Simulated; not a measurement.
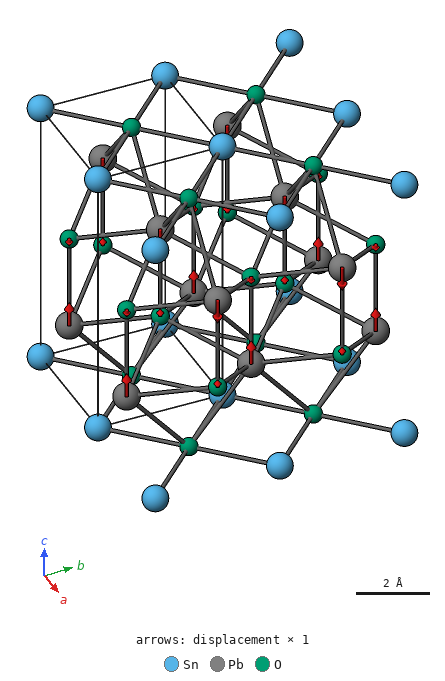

A relaxation of crystalline SnPb2O3 (a generated structure, set up in P-4m2) (coarse preliminary run). The starting structure is drawn; red arrows show the displacements (the part carried along by the change of the cell is left out), at their true length.

The picture is a ball-and-stick view of the cell of the calculation, repeated 2 × 2 × 1 with one cell outlined, seen from a free direction.

Computed with DFT PBE, scalar-relativistic, plane waves, PAW.

Input file:
```yaml
crystal:
  lattice:
    - [3.77566426, 0.0, 0.0]
    - [0.0, 3.77566426, 0.0]
    - [0.0, 0.0, 8.31814286]
  atoms:
    - { symbol: Sn, position: [0.0, 0.0, 0.0] }
    - { symbol: Pb, position: [0.0, 0.5, 0.73150003] }
    - { symbol: Pb, position: [0.5, 0.0, 0.26849997] }
    - { symbol: O, position: [0.0, 0.5, 0.38350001] }
    - { symbol: O, position: [0.5, 0.0, 0.61649999] }
    - { symbol: O, position: [0.5, 0.5, 0.0] }
basis:
  ecutwfc: 420
kpoints:
  mp_grid: { grid: [4, 4, 2] }
hamiltonian:
  xc: pbe
scf:
  occupations: { method: gaussian, width: 0.1 }
  lower_state_search: "off"
output:
  forces: true
  stress: true
  eigenvalues: true
relax:
  adjacent_minimum: "off"
  f_tol: 0.04
  max_steps: 70
  cell: { stress_tol: 0.4 }
```

Command:
```bash
dft run input.yaml --threads 1 --pin off --max-ram 2560MiB --backend cpu --events-out ev --progress --plain --runs-dir out
```

Atoms of which element are displaced furthest, and by how much?

Answer. Lead: up to 0.78 Å, against 0.25 Å for oxygen.

What happened in the run?

Answer. The largest moves relative to the cell, 0.78 Å, are those of Pb2 and Pb3. Pb2 goes along −c. Largest moves by element: Pb 0.78 Å, O 0.25 Å. Sn stays in place. Cell: a = b 3.776 → 3.463 Å (−8.3 %), c 8.318 → 9.523 Å (+14.5 %). Volume −3.7 %. Some distances before and after: Pb2–O6 2.924 → 3.762 Å, Pb2–O4 2.895 → 2.283 Å, Pb2–O5 2.836 → 2.512 Å, Sn1–O6 2.670 → 2.449 Å. The space group stays P-4m2 (No. 115). The energy falls by 686 meV per atom in 9 accepted moves (11 points after the start). The largest force component goes from 4.3 to 0.034 eV/Å. Pressure: −7.55 GPa at the start and 0.09 GPa at the end. The SCF was repeated twice at an unchanged geometry on a basis and grid sized afresh for the cell, which shifted the energy by 4.8 meV per atom at most.

Time and hardware: the PBE cell relaxation behind this (6 atoms in its input) needed 1.9 min of wall time on one thread of Intel Xeon at 2.5 GHz (Skylake/Cascade Lake), with a peak memory of 0.4 GiB. The host was shared, so the time is rough. The program was a development build.
